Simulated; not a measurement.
# Dielectric response of RbCl (110) films, part 4 of 5

Aim: the electronic and static ε of rocksalt RbCl (110) from films of several thicknesses in a field.

Plane-wave DFT, PBEsol, built-in PAW.

So far. Step 14 (Response with the atoms held, 16 atoms, units 8): The induced dipole is that of a conductor 10.98 Å thick. Step 15 (Relaxing the film, 24 atoms, units 12): The gap is 4.32 eV, with the valence edge 5.67 eV and the conduction edge 1.35 eV under the upper vacuum level.

### Step 17. Single point on the relaxed film, 24 atoms, units 12

The next thickness, treated alike, so that differences show the interior and the faces cancel.

input.yaml reads:

```yaml
crystal:
  lattice:
    - [4.65276262, 0.0, 0.0]
    - [0.0, 6.58, 0.0]
    - [0.0, 0.0, 43.5901944111]
  atoms:
    - { symbol: Rb, position: [0.5, 0.5, 0.2120850669] }
    - { symbol: Cl, position: [0.5, 0.0, 0.2113553381] }
    - { symbol: Rb, position: [0.0, 0.0, 0.261207502] }
    - { symbol: Cl, position: [0.0, 0.5, 0.2613922306] }
    - { symbol: Rb, position: [0.5, 0.5, 0.3153921244] }
    - { symbol: Cl, position: [0.5, 0.0, 0.3153751699] }
    - { symbol: Rb, position: [0.0, 0.0, 0.3678297077] }
    - { symbol: Cl, position: [0.0, 0.5, 0.3678019411] }
    - { symbol: Rb, position: [0.5, 0.5, 0.4207692144] }
    - { symbol: Cl, position: [0.5, 0.0, 0.4208052153] }
    - { symbol: Rb, position: [0.0, 0.0, 0.4735862182] }
    - { symbol: Cl, position: [0.0, 0.5, 0.4735498357] }
    - { symbol: Rb, position: [0.5, 0.5, 0.526413782] }
    - { symbol: Cl, position: [0.5, 0.0, 0.526450162] }
    - { symbol: Rb, position: [0.0, 0.0, 0.5792307853] }
    - { symbol: Cl, position: [0.0, 0.5, 0.5791947828] }
    - { symbol: Rb, position: [0.5, 0.5, 0.6321702929] }
    - { symbol: Cl, position: [0.5, 0.0, 0.6321980556] }
    - { symbol: Rb, position: [0.0, 0.0, 0.684607876] }
    - { symbol: Cl, position: [0.0, 0.5, 0.6846248285] }
    - { symbol: Rb, position: [0.5, 0.5, 0.7387925003] }
    - { symbol: Cl, position: [0.5, 0.0, 0.7386077697] }
    - { symbol: Rb, position: [0.0, 0.0, 0.7879149354] }
    - { symbol: Cl, position: [0.0, 0.5, 0.7886446653] }
kpoints:
  mp_grid: { grid: [6, 4, 1] }
hamiltonian:
  xc: pbesol
scf:
  occupations: { method: fixed }
  convergence: { dr2_threshold: 1.0e-09 }
efield:
  axis: 3
  dipole_correction: true
  ramp_position: 0.97
  ramp_width: 0.06
output:
  eigenvalues: true
  dos: { projected: true, e_range: [-7, 7] }
  write_potential: true
  write_density: true
  volumetric_format: npy
checkpoint:
  write: end12.run
  compress: false
  write_wavefunctions: false
```

On the command line:

```bash
dft run input.yaml --threads 4 --pin off --max-ram 12288MiB --backend cpu --events-out ev --progress --plain --runs-dir out
```

Numbers of over 12 decimals in the logs are rounded to 6 here.

Log:

```text
[...]
Crystal: 24 atoms, lattice volume = 1334.522 Å³
Basis set: ecut = 420 eV, 26063 PW (Γ)
Bands: 120, of which v1, the nominal top of the filled ones, is band 96 counted from 1 (95 counted from 0)
Symmetry: 4 space group operations
k-points: 12 of 24
[...]
k-point 1: bands = [... 92 lower, -1.3083, -1.3078, -1.1393, -1.1393, 3.5434, 3.5632, 3.8928, 4.2375, ... 20 higher]
  k-point 2: bands = [... 92 lower, -1.3141, -1.3140, -1.1498, -1.1498, 3.9785, 3.9788, 4.7228, 4.7229, ... 20 higher]
  k-point 11: bands = [... 92 lower, -1.4149, -1.4149, -1.2649, -1.2648, 5.1891, 5.1896, 5.7785, 5.7786, ... 20 higher]
[key lines of the parts left out:]
SCF converged after 8 iterations
Free energy (F): -51379.265459 eV
Fermi energy:    -1.128647 eV
Dipole field:    D = -0.000001 V/Å  (p = -0.000005 e·Å, saw-weighted, corrected)
Work function:   Φ+ = 5.6743 eV   Φ− = 5.6743 eV
```

It took 92 s on 4 threads of Arm Neoverse V1, shared host; peak memory 3.9 GiB; 6 min of CPU time.

Running mean over 2.326 Å of the planar mean; the ramp of the sawtooth is left out. The electron's electrostatic potential energy less the highest filled level by z:

| z (Å) | electron's electrostatic potential energy less the highest filled level (eV) |
| --- | --- |
| 4 | 5.67 |
| 6 | 5.67 |
| 8 | 3.22 |
| 10 | -0.474 |
| 12 | 0.205 |
| 14 | 0.116 |
| 16 | 0.126 |
| 18 | 0.123 |
| 20 | 0.0797 |
| 22 | 0.0477 |
| 24 | 0.0302 |
| 26 | 0.0849 |
| 28 | 0.0853 |
| 30 | 0.149 |
| 32 | 0.130 |
| 34 | -0.0546 |
| 36 | 4.78 |
| 38 | 5.67 |

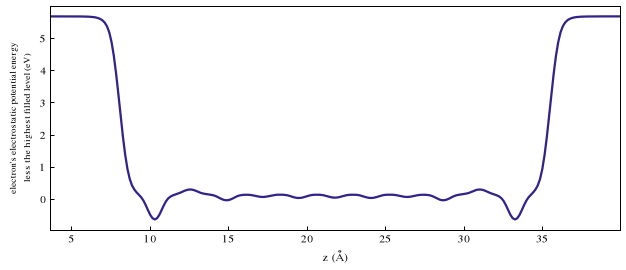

Electron's electrostatic potential energy less the highest filled level against z.

The gap is 4.32 eV, with the valence edge 5.67 eV and the conduction edge 1.35 eV under the upper vacuum level.

### Step 18. Single point, 24 atoms, units 12, field 0.1 V/Å

Edit input.yaml of step 17 so:

```diff
@@ -36,3 +36,3 @@
   occupations: { method: fixed }
-  convergence: { dr2_threshold: 1.0e-09 }
+  convergence: { dr2_threshold: 1.0e-10 }
 efield:
@@ -42,5 +42,4 @@
   ramp_width: 0.06
+  amplitude: 0.1
 output:
-  eigenvalues: true
-  dos: { projected: true, e_range: [-7, 7] }
   write_potential: true
@@ -48,5 +47 @@
   volumetric_format: npy
-checkpoint:
-  write: end12.run
-  compress: false
-  write_wavefunctions: false
```

Log:

```text
[...]
Crystal: 24 atoms, lattice volume = 1334.522 Å³
Basis set: ecut = 420 eV, 26063 PW (Γ)
Bands: 120, of which v1, the nominal top of the filled ones, is band 96 counted from 1 (95 counted from 0)
Symmetry: 4 space group operations
k-points: 12 of 24
[...]
k-point 0: bands = [... 92 lower, -1.3460, -0.8039, -0.7935, -0.6068, 2.6824, 3.3222, 3.6396, 3.8365, ... 20 higher]
  k-point 1: bands = [... 92 lower, -1.4089, -0.9923, -0.7950, -0.6174, 2.9691, 3.7274, 4.0101, 4.1385, ... 20 higher]
  k-point 2: bands = [... 92 lower, -1.4228, -1.1588, -0.8001, -0.6278, 3.3603, 4.1781, 4.5151, 4.5635, ... 20 higher]
  k-point 11: bands = [... 92 lower, -1.5070, -1.1115, -0.8971, -0.7367, 4.5853, 5.1145, 5.3968, 5.4984, ... 20 higher]
[key lines of the parts left out:]
SCF converged after 12 iterations
Free energy (F): -51379.279270 eV
Fermi energy:    -0.606782 eV
Dipole field:    D = 0.037454 V/Å  (p = 0.276221 e·Å, saw-weighted, corrected)
```

The job ended after 1.8 min (4 threads; peak memory 3.9 GiB).

The dipole is 0.276 e·Å, and the gap on the mesh 3.289 eV.

### Step 19. Single point, 24 atoms, units 12, field -0.1 V/Å

Edit input.yaml of step 18 so:

```diff
@@ -42,3 +42,3 @@
   ramp_width: 0.06
-  amplitude: 0.1
+  amplitude: -0.1
 output:
```

Log:

```text
[...]
Crystal: 24 atoms, lattice volume = 1334.522 Å³
Basis set: ecut = 420 eV, 26063 PW (Γ)
Bands: 120, of which v1, the nominal top of the filled ones, is band 96 counted from 1 (95 counted from 0)
Symmetry: 4 space group operations
k-points: 12 of 24
[...]
k-point 0: bands = [... 92 lower, -1.3461, -0.8040, -0.7935, -0.6068, 2.6823, 3.3222, 3.6398, 3.8369, ... 20 higher]
  k-point 1: bands = [... 92 lower, -1.4090, -0.9924, -0.7950, -0.6174, 2.9689, 3.7274, 4.0104, 4.1389, ... 20 higher]
  k-point 2: bands = [... 92 lower, -1.4228, -1.1589, -0.8001, -0.6279, 3.3600, 4.1785, 4.5154, 4.5638, ... 20 higher]
  k-point 11: bands = [... 92 lower, -1.5071, -1.1116, -0.8971, -0.7367, 4.5848, 5.1145, 5.3968, 5.4984, ... 20 higher]
[key lines of the parts left out:]
SCF converged after 12 iterations
Free energy (F): -51379.279270 eV
Fermi energy:    -0.606823 eV
Dipole field:    D = -0.037454 V/Å  (p = -0.276221 e·Å, saw-weighted, corrected)
```

Elapsed: 1.8 min, on 4 threads; peak memory 3.9 GiB.

The dipole is -0.276 e·Å, and the gap on the mesh 3.289 eV.

### Step 20. Response with the atoms held, 24 atoms, units 12

This step: plane-wave DFT, PBEsol, built-in PAW; response to a field along the normal, atoms held.

Local field over the applied field, running mean. From the potentials at -0.1 and 0.1 V/Å; running mean over 2.326 Å, taken twice. The local field over applied field by z:

| z (Å) | local field over applied field |
| --- | --- |
| 5.0 | 0.996 |
| 7.5 | 0.788 |
| 10.0 | 0.392 |
| 12.5 | 0.429 |
| 15.0 | 0.416 |
| 17.5 | 0.421 |
| 20.0 | 0.419 |
| 22.5 | 0.420 |
| 25.0 | 0.420 |
| 27.5 | 0.419 |
| 30.0 | 0.424 |
| 32.5 | 0.401 |
| 35.0 | 0.555 |
| 37.5 | 0.969 |

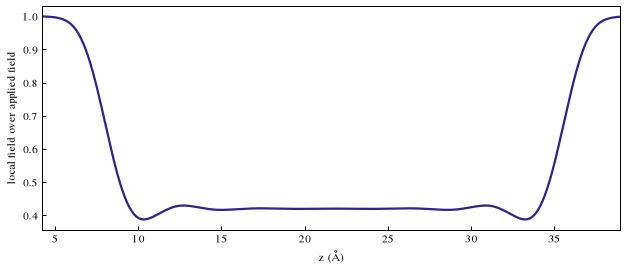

Local field over applied field, plotted against z.

The induced dipole is that of a conductor 16.33 Å thick.

### Step 21. Field on, atoms free, 24 atoms, units 12, field 0.05 V/Å

This step: plane-wave DFT, PBEsol, built-in PAW.

The same pair of relaxations in the field for this thickness.

Edit input.yaml of step 19 so:

```diff
@@ -42,3 +42,6 @@
   ramp_width: 0.06
-  amplitude: -0.1
+  amplitude: 0.05
+relax:
+  f_tol: 0.0006
+  max_steps: 70
 output:
```

Log:

```text
[...]
Crystal: 24 atoms, lattice volume = 1334.522 Å³
Basis set: ecut = 420 eV, 26063 PW (Γ), exchange–correlation on 64×90×600 points (8 copies of the dense FFT grid, shifted against one another)
Bands: 120, of which v1, the nominal top of the filled ones, is band 96 counted from 1 (95 counted from 0)
Symmetry: 4 space group operations
k-points: 12 of 24
[...]
- { symbol: Rb, position: [0.500000, 0.500000, 0.632220] }
    - { symbol: Cl, position: [0.500000, 0.0, 0.632136] }
    - { symbol: Rb, position: [0.0, 0.0, 0.684789] }
    - { symbol: Cl, position: [0.0, 0.500000, 0.684426] }
    - { symbol: Rb, position: [0.500000, 0.500000, 0.738763] }
    - { symbol: Cl, position: [0.500000, 0.0, 0.738623] }
    - { symbol: Rb, position: [0.0, 0.0, 0.788165] }
    - { symbol: Cl, position: [0.0, 0.500000, 0.788371] }
[key lines of the parts left out:]
SCF converged after 4 iterations
Free energy (F): -51379.270389 eV
Fermi energy:    -1.018552 eV
Dipole field:    D = 0.027159 V/Å  (p = 0.200301 e·Å, saw-weighted, corrected)
```

The job ended after 3.5 min (4 threads; peak memory 3.4 GiB; 14 min of CPU time).

Step by step:

| step | energy less that of the first step (eV) | largest force component (eV/Å) |
| --- | --- | --- |
| 1 | 0.0000 | 0.0259 |
| 2 | -0.0015 | 0.0059 |
| 3 | -0.0016 | 0.0006 |
| 4 | -0.0016 | 0.0002 |

The run keeps the 4 symmetry operations that it works with, so distortions that break them were not tested.

The atoms that moved most (Å):

| atom | dx | dy | dz | length |
| --- | --- | --- | --- | --- |
| Cl24 | 0.000 | 0.000 | -0.012 | 0.012 |
| Cl2 | 0.000 | 0.000 | -0.012 | 0.012 |
| Rb1 | 0.000 | 0.000 | 0.011 | 0.011 |
| Rb23 | 0.000 | 0.000 | 0.011 | 0.011 |
| Cl20 | 0.000 | 0.000 | -0.009 | 0.009 |
| Rb5 | 0.000 | 0.000 | 0.008 | 0.008 |
| Rb19 | 0.000 | 0.000 | 0.008 | 0.008 |
| Cl6 | 0.000 | 0.000 | -0.008 | 0.008 |

Final coordinates:

```cif
data_structure
_symmetry_space_group_name_H-M 'P 1'
_symmetry_Int_Tables_number 1
_cell_length_a 4.6528
_cell_length_b 6.5800
_cell_length_c 43.5902
_cell_angle_alpha 90.000
_cell_angle_beta 90.000
_cell_angle_gamma 90.000
_cell_volume 1334.52
loop_
_atom_site_label
_atom_site_type_symbol
_atom_site_fract_x
_atom_site_fract_y
_atom_site_fract_z
_atom_site_occupancy
Rb1 Rb 0.50000 0.50000 0.21234 1
Cl2 Cl 0.50000 0.00000 0.21109 1
Rb3 Rb 0.00000 0.00000 0.26120 1
Cl4 Cl 0.00000 0.50000 0.26143 1
Rb5 Rb 0.50000 0.50000 0.31559 1
Cl6 Cl 0.50000 0.00000 0.31520 1
Rb7 Rb 0.00000 0.00000 0.36790 1
Cl8 Cl 0.00000 0.50000 0.36775 1
Rb9 Rb 0.50000 0.50000 0.42091 1
Cl10 Cl 0.50000 0.00000 0.42068 1
Rb11 Rb 0.00000 0.00000 0.47369 1
Cl12 Cl 0.00000 0.50000 0.47346 1
Rb13 Rb 0.50000 0.50000 0.52651 1
Cl14 Cl 0.50000 0.00000 0.52635 1
Rb15 Rb 0.00000 0.00000 0.57936 1
Cl16 Cl 0.00000 0.50000 0.57906 1
Rb17 Rb 0.50000 0.50000 0.63222 1
Cl18 Cl 0.50000 0.00000 0.63214 1
Rb19 Rb 0.00000 0.00000 0.68479 1
Cl20 Cl 0.00000 0.50000 0.68443 1
Rb21 Rb 0.50000 0.50000 0.73876 1
Cl22 Cl 0.50000 0.00000 0.73862 1
Rb23 Rb 0.00000 0.00000 0.78816 1
Cl24 Cl 0.00000 0.50000 0.78837 1
```

The relaxation took 4 steps and lowered the energy by 0.0016 eV; the largest force on the free atoms ends at 2.0e-4 eV/Å.

The dipole is 0.200 e·Å, and the gap on the mesh 4.120 eV.

### Step 22. Field on, atoms free, 24 atoms, units 12, field -0.05 V/Å

The opposite sign, again from the field-free geometry; the difference of the two cancels what relaxes without a field.

Edit input.yaml of step 21 so:

```diff
@@ -42,3 +42,3 @@
   ramp_width: 0.06
-  amplitude: 0.05
+  amplitude: -0.05
 relax:
```

Log:

```text
[...]
Crystal: 24 atoms, lattice volume = 1334.522 Å³
Basis set: ecut = 420 eV, 26063 PW (Γ), exchange–correlation on 64×90×600 points (8 copies of the dense FFT grid, shifted against one another)
Bands: 120, of which v1, the nominal top of the filled ones, is band 96 counted from 1 (95 counted from 0)
Symmetry: 4 space group operations
k-points: 12 of 24
[...]
- { symbol: Rb, position: [0.500000, 0.500000, 0.632101] }
    - { symbol: Cl, position: [0.500000, 0.0, 0.632246] }
    - { symbol: Rb, position: [0.0, 0.0, 0.684414] }
    - { symbol: Cl, position: [0.0, 0.500000, 0.684803] }
    - { symbol: Rb, position: [0.500000, 0.500000, 0.738801] }
    - { symbol: Cl, position: [0.500000, 0.0, 0.738568] }
    - { symbol: Rb, position: [0.0, 0.0, 0.787657] }
    - { symbol: Cl, position: [0.0, 0.500000, 0.788913] }
[key lines of the parts left out:]
SCF converged after 4 iterations
Free energy (F): -51379.270389 eV
Fermi energy:    -1.018552 eV
Dipole field:    D = -0.027159 V/Å  (p = -0.200299 e·Å, saw-weighted, corrected)
```

Elapsed: 3.4 min, on 4 threads; peak memory 3.4 GiB; 14 min of CPU time.

The steps of the relaxation:

| step | energy less that of the first step (eV) | largest force component (eV/Å) |
| --- | --- | --- |
| 1 | 0.0000 | 0.0259 |
| 2 | -0.0015 | 0.0059 |
| 3 | -0.0016 | 0.0006 |
| 4 | -0.0016 | 0.0002 |

Forces are held to the 4 operations that the run works with; a distortion that breaks them can't arise in this run.

The atoms that moved most (Å):

| atom | dx | dy | dz | length |
| --- | --- | --- | --- | --- |
| Cl2 | 0.000 | 0.000 | 0.012 | 0.012 |
| Cl24 | 0.000 | 0.000 | 0.012 | 0.012 |
| Rb23 | 0.000 | 0.000 | -0.011 | 0.011 |
| Rb1 | 0.000 | 0.000 | -0.011 | 0.011 |
| Cl6 | 0.000 | 0.000 | 0.009 | 0.009 |
| Rb19 | 0.000 | 0.000 | -0.008 | 0.008 |
| Rb5 | 0.000 | 0.000 | -0.008 | 0.008 |
| Cl20 | 0.000 | 0.000 | 0.008 | 0.008 |

The relaxed structure:

```xyz
24
Lattice="4.6528 0.0000 0.0000 0.0000 6.5800 0.0000 0.0000 0.0000 43.5902" Properties=species:S:1:pos:R:3
Rb    2.3264    3.2900    9.2339
Cl    2.3264    0.0000    9.2250
Rb    0.0000    0.0000   11.3874
Cl    0.0000    3.2900   11.3935
Rb    2.3264    3.2900   13.7401
Cl    2.3264    0.0000   13.7559
Rb    0.0000    0.0000   16.0316
Cl    0.0000    3.2900   16.0352
Rb    2.3264    3.2900   18.3358
Cl    2.3264    0.0000   18.3489
Rb    0.0000    0.0000   20.6394
Cl    0.0000    3.2900   20.6465
Rb    2.3264    3.2900   22.9421
Cl    2.3264    0.0000   22.9522
Rb    0.0000    0.0000   25.2427
Cl    0.0000    3.2900   25.2528
Rb    2.3264    3.2900   27.5534
Cl    2.3264    0.0000   27.5597
Rb    0.0000    0.0000   29.8337
Cl    0.0000    3.2900   29.8507
Rb    2.3264    3.2900   32.2045
Cl    2.3264    0.0000   32.1943
Rb    0.0000    0.0000   34.3341
Cl    0.0000    3.2900   34.3889
```

The relaxation took 4 steps and lowered the energy by 0.0016 eV; the largest force on the free atoms ends at 2.0e-4 eV/Å.

The dipole is -0.200 e·Å, and the gap on the mesh 4.120 eV.

### Step 23. Response with the atoms relaxed, 24 atoms, units 12

This step: plane-wave DFT, PBEsol, built-in PAW; response to a field along the normal, atoms relaxed.

This step gave:

```
equivalent conductor thickness p/(ε₀AE) : 23.68 Å
inner field over outer field            : 0.2098
local ε in the middle                   : 4.766
```

The local field over applied field oscillates, so the rows of the table below give means over windows of 4.72 Å about each position, cut where the curve ends. Its maxima inside the range that stand out by 2 % of the span (Å: value): 11.5: 0.518, 16.1: 0.329, 22.7: 0.212, 27.5: 0.329, 32.1: 0.518. Its minima: 9.3: -0.193, 13.8: -0.0469, 18.5: 0.109, 25.1: 0.109, 29.8: -0.0469, 34.3: -0.193.

Local field over the applied field, running mean. From the potentials at -0.05 and 0.05 V/Å; running mean over 2.326 Å, taken twice. Local field over applied field against z; means over each step:

| z (Å) | local field over applied field |
| --- | --- |
| 6.72 | 0.704 |
| 11.44 | 0.179 |
| 16.16 | 0.179 |
| 20.88 | 0.189 |
| 25.60 | 0.199 |
| 30.32 | 0.213 |
| 35.04 | 0.328 |

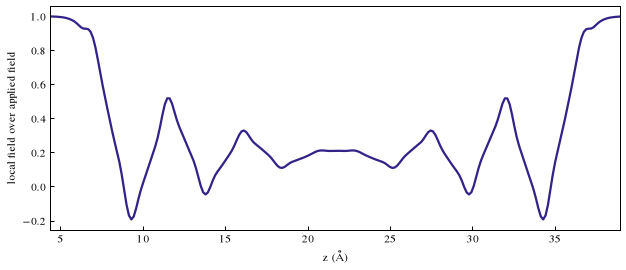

Local field over applied field against z.

The induced dipole is that of a conductor 23.68 Å thick.

### Step 24. Electronic ε from the series

This step: plane-wave DFT, PBEsol, built-in PAW; permittivity from the thickness series, atoms held.

Each added layer adds t(1 − 1/ε) to the dipole term, so the slope against thickness gives ε without a choice of where the film ends.

Numbers from this step:

```
slope                : 0.5802
intercept of the fit : 1.725 Å
ε of the interior    : 2.382
```

Equivalent conductor thickness against distance between the outer atoms:

| distance between the outer atoms (Å) | equivalent conductor thickness (Å) |
| --- | --- |
| 9.05 | 6.97 |
| 15.95 | 11.0 |
| 25.16 | 16.3 |

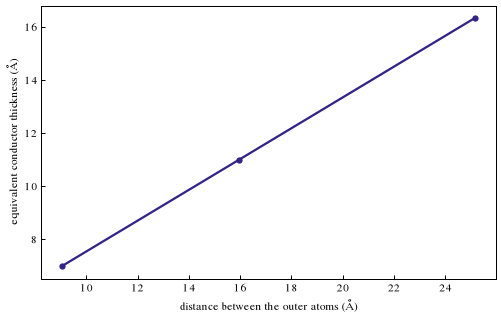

Equivalent conductor thickness, plotted against distance between the outer atoms.

By hand, from the thinnest and the thickest film: slope = (16.326 − 6.975) / (25.164 − 9.047) = 0.580, so ε = 1/(1 − 0.580) = 2.38.

### Step 25. Static ε from the series

This step: plane-wave DFT, PBEsol, built-in PAW; permittivity from the thickness series, atoms relaxed.

The same fit for the relaxed films. The nearer its slope lies to 1, the more ε hangs on small errors.

This step gave:

| Property | Result |
| --- | --- |
| slope | 0.7986 |
| intercept of the fit | 3.581 Å |
| ε of the interior | 4.966 |

The equivalent conductor thickness by distance between the outer atoms:

| distance between the outer atoms (Å) | equivalent conductor thickness (Å) |
| --- | --- |
| 9.05 | 10.8 |
| 25.16 | 23.7 |

By hand, from the thinnest and the thickest film: slope = (23.677 − 10.807) / (25.164 − 9.048) = 0.799, so ε = 1/(1 − 0.799) = 4.96. One nm of such a film has the capacitance of 3.9/4.96 = 0.79 nm of SiO₂ (its equivalent oxide thickness).

[end of part 4 of 5]

[Logs are printed without paths, hosts, clocks, repeated set-up lines and the standing remarks that a program may print on its own settings, such as how far it seeks lower states.]

[Hosts, paths, dates, database ids (printed as entryN), source tags and the programs' standing remarks are cut or masked in the printed files.]

[Maps of the electrostatic potential energy from the program leave out the sawtooth potential of an applied field or a dipole correction, so their vacuum need not be flat; planar profiles and work functions include it.]
